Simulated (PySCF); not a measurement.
```yaml
atoms:
  - { symbol: O, position_ang: [2.6055, -1.3848, 0.4005] }
  - { symbol: B, position_ang: [2.1188, -0.0013, 0.3752] }
  - { symbol: O, position_ang: [2.7800, 0.6883, -0.7554] }
  - { symbol: C, position_ang: [0.4637, 0.0304, 0.2012] }
  - { symbol: C, position_ang: [-0.3051, -1.1254, 0.4165] }
  - { symbol: C, position_ang: [-1.7003, -1.1425, 0.3371] }
  - { symbol: C, position_ang: [-2.3951, 0.0293, 0.0325] }
  - { symbol: C, position_ang: [-1.6760, 1.2048, -0.1924] }
  - { symbol: C, position_ang: [-0.2886, 1.1622, -0.1014] }
  - { symbol: F, position_ang: [0.3616, 2.3391, -0.3381] }
  - { symbol: H, position_ang: [2.8174, -1.5957, -0.5139] }
  - { symbol: H, position_ang: [2.3452, 1.5303, -0.9056] }
  - { symbol: H, position_ang: [0.2477, -2.0406, 0.6553] }
  - { symbol: H, position_ang: [-2.2498, -2.0731, 0.5126] }
  - { symbol: H, position_ang: [-3.4871, 0.0342, -0.0338] }
  - { symbol: H, position_ang: [-2.1742, 2.1461, -0.4387] }
  - { symbol: H, position_ang: [2.3521, 0.5369, 1.4904] }
```

Geometry: PBE0-D3(BJ)/ma-def2-SVP.

Level of theory: DFT single point, gas phase, functional wB97X (PySCF).

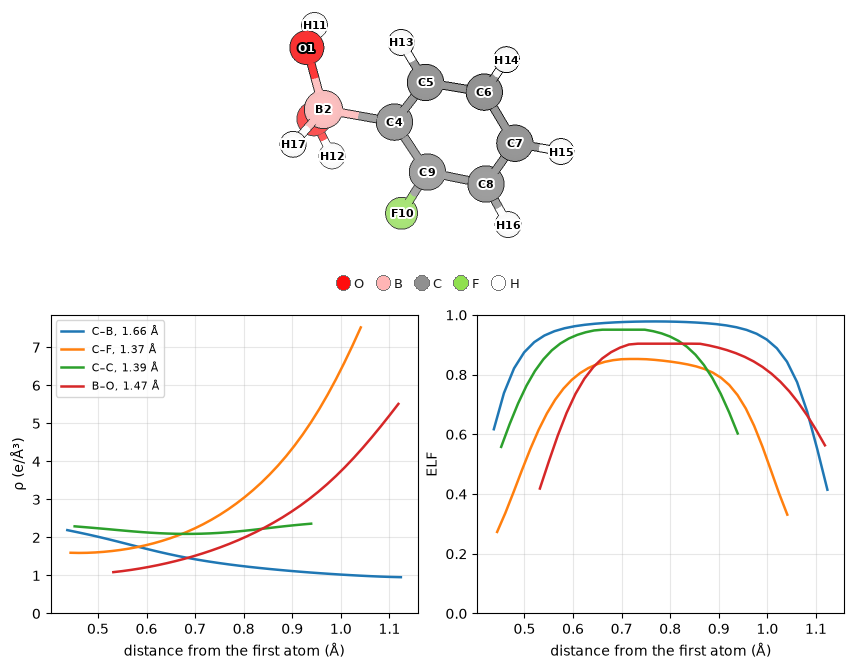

C6H7BFO2 (SMILES O[BH-](O)c1ccccc1F) (charge −1). Total electron density and electron localisation function along straight lines between neighbouring atoms. The curves leave out the atomic cores. The structure is drawn too.

What kind of bonding do the profiles show?

Answer. C–B (1.66 Å): ρ at the midpoint is about 1.2 e/Å³; the ELF peaks at about 1 between the atoms; localised, covalent bonding.
C–F (1.37 Å): the density is about 2.1 e/Å³ at the midpoint, with its minimum of 1.6 e/Å³ about 0.5 Å from C; the ELF peaks at about 0.85 between the atoms, as expected for a shared but strongly polarised pair.
C–C (1.39 Å): the density is about 2.1 e/Å³ at the midpoint; the ELF peaks at about 0.95 between the atoms, as expected for a covalent bond.
B–O (1.47 Å): ρ at the midpoint is about 1.7 e/Å³; the ELF peaks at about 0.90 between the atoms (a polar covalent bond).

Timing: the PySCF run behind this (17 atoms in its input) took 25 s (wall time) on one thread of Arm Neoverse V1, with a peak memory of 1 GiB. The host was shared, so the time is rough.
